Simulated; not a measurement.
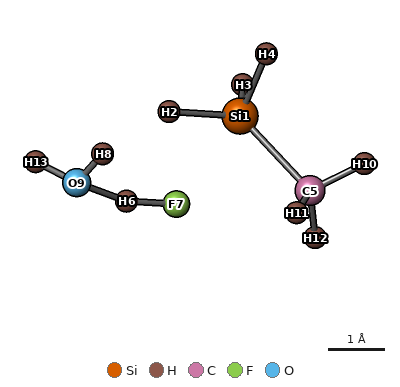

CH$_{9}$FOSi (started from a transition state, displaced along its imaginary mode), before the relaxation. The picture is a ball-and-stick view, seen face on.

Method: RKS PBE0-D4/def2-TZVP.

The input:
```yaml
crystal:
  periodic: [false, false, false]
  atoms:
    - {symbol: Si, position_ang: [-0.522959, -0.741647, 0.321855]}
    - {symbol: H, position_ang: [0.689978, -0.339149, 1.048316]}
    - {symbol: H, position_ang: [-0.427933, -1.963126, -0.556231]}
    - {symbol: H, position_ang: [-1.037089, -1.293732, 1.577417]}
    - {symbol: C, position_ang: [-1.853973, 0.529845, -0.113094]}
    - {symbol: H, position_ang: [1.530322, 0.375595, -0.890104]}
    - {symbol: F, position_ang: [0.666508, 0.151034, -1.300629]}
    - {symbol: H, position_ang: [1.881409, 0.283531, 0.544429]}
    - {symbol: O, position_ang: [2.362347, 0.575305, 0.008501]}
    - {symbol: H, position_ang: [-2.825341, 0.098823, 0.164861]}
    - {symbol: H, position_ang: [-1.711842, 1.409372, 0.522532]}
    - {symbol: H, position_ang: [-1.907491, 0.874932, -1.153959]}
    - {symbol: H, position_ang: [3.155964, 0.039216, -0.173892]}
basis:
  gaussian: {orbitals: def2-TZVP}
hamiltonian: {xc: pbe0, dispersion: d4}
relax: {f_tol: 0.005, max_steps: 200}
```

Run as
```bash
dft run in.yaml --threads 8 --pin off --events-out ev --progress --plain --max-ram 19148MiB
```

Question: Where does the relaxation end?

Answer: The energy falls by 2.627 eV in 30 accepted moves (33 points after the start). Largest force component: 15 eV/Å at the start, 0.0038 eV/Å at the end. The line search rejected the trial steps at points 6, 21, 22 of the run, counted from 0. The largest move after the best rigid fit is that of F7, 1.33 Å. Largest moves by element: F 1.33 Å, H 0.79 Å, Si 0.63 Å, O 0.41 Å, C 0.17 Å. Among the contacts that change: Si1–F7 2.201 → 3.923 Å, H6–O9 1.241 → 1.634 Å, H8–O9 0.777 → 0.966 Å, H6–F7 0.982 → 0.948 Å. Bonds break, among them: H6–O9 (1.24 → 1.63 Å). Among the angles between lasting bonds that change: H2–Si1–H4 88.2° → 106.3°, H4–Si1–C5 101.7° → 112.8°, H2–Si1–H3 117.2° → 106.6°. The run took 73 s on 8 threads of Arm Neoverse N1, with other jobs on the host.

Final geometry:

```xyz
13

Si   -0.7526   -0.8291    0.8982
H     0.3918   -0.1339    1.5733
H    -0.1562   -1.8647    0.0101
H    -1.5136   -1.5183    1.9737
C    -1.7910    0.3874   -0.0526
H     1.5342    0.9409   -1.3925
F     0.8764    1.2592   -1.9961
H     1.9702    0.0808    0.5106
O     2.5167    0.2983   -0.2554
H    -2.6313   -0.1214   -0.5307
H    -2.1911    1.1572    0.6109
H    -1.1889    0.8680   -0.8272
H     2.9354   -0.5244   -0.5222
```

After the run, drawn alike:

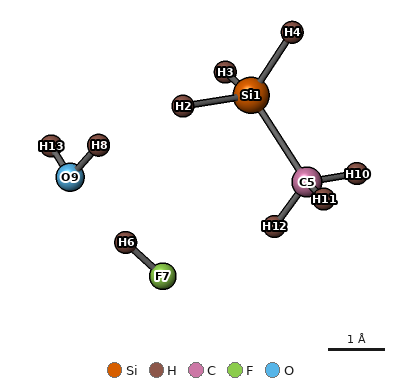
